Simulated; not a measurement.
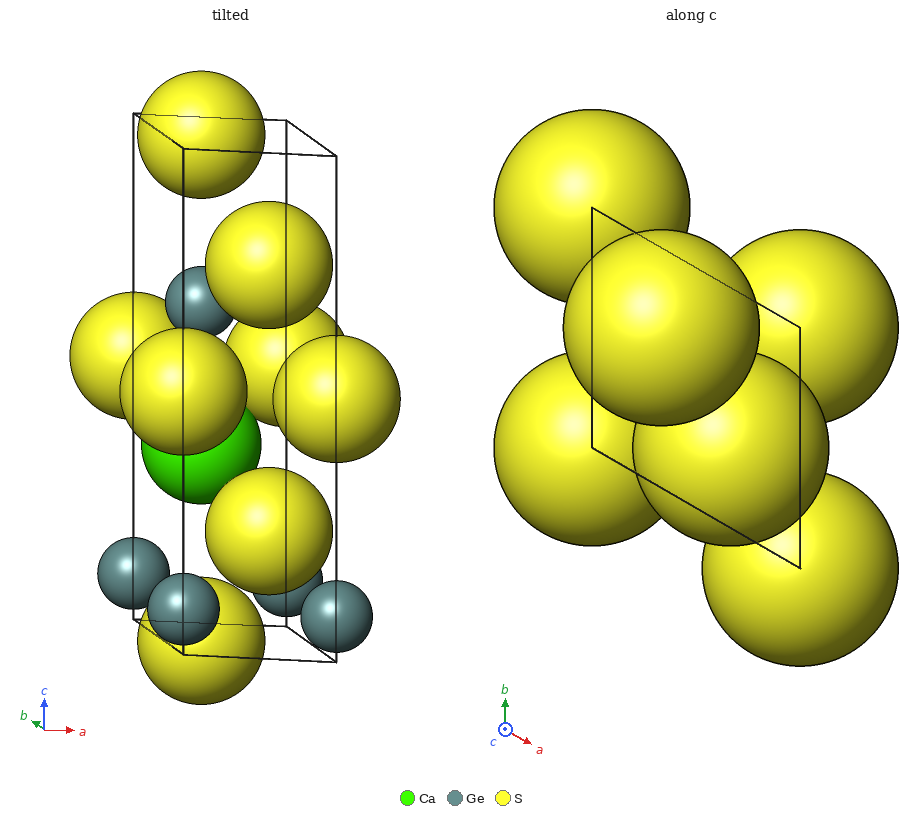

A space-filling rendering, viewed slightly off an axis and along the c axis. Atoms at the boundary of the conventional unit cell (the box) are drawn once for each face, edge or corner they touch. Cell: a = 3.65 Å, b = 3.65 Å, c = 12.19 Å, α = 90.00°, β = 90.00°, γ = 120.00°.

The structure was taken from a structure type filled with these elements by a generator (whether the compound takes this form wasn't checked). Earlier steps of the study may have refined or changed the cell and positions. An electronic-structure calculation with the program was run on it.

Q: In words:

A: Its composition is CaGe2S4. The atoms follow space group P3m1 (No. 156); the Bravais lattice is primitive hexagonal. The cell holds 7 atoms (1 Ca, 2 Ge, 4 S), Z = 1. Around each Ca lie six S in a distorted octahedral arrangement at about 2.7 Å. Ge bonds to six S in a distorted octahedral arrangement at about 2.4 to 2.7 Å.

Calculation details: unnamed code, DFT PBE+D3(BJ), scalar-relativistic, plane waves, PAW; plane waves up to 420 eV, a 12×12×4 grid in reciprocal space, Gaussian smearing of 0.1 eV, no spin polarisation.

Q: Classify it as metallic or gapped, with the value.

A: A metal: bands cross the Fermi level.

Q: What charge does Bader's analysis assign to each element?

A: Ca +1.39 e; Ge +1.06 e; S -1.12 to -0.64 e.

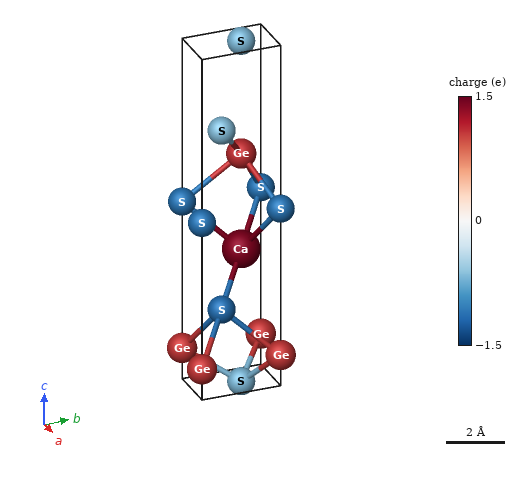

The atoms coloured by those charges. The run's cell of 7 atoms is drawn.

Q: Is the structure in equilibrium?

A: Yes. The largest force is 0.01 eV/Å. The pressure is 0.0 GPa, close to zero.

Time and hardware: the PBE+D3(BJ) single point behind this (7 atoms in its input) took 3.5 min on one thread of Arm Neoverse V2, with a peak memory of 0.77 GiB. The command was `dft run input.yaml --threads 1 --pin off --max-ram 2560MiB --backend cpu --events-out ev --progress --plain --runs-dir out`. The host was shared with other jobs. The program was a development build.
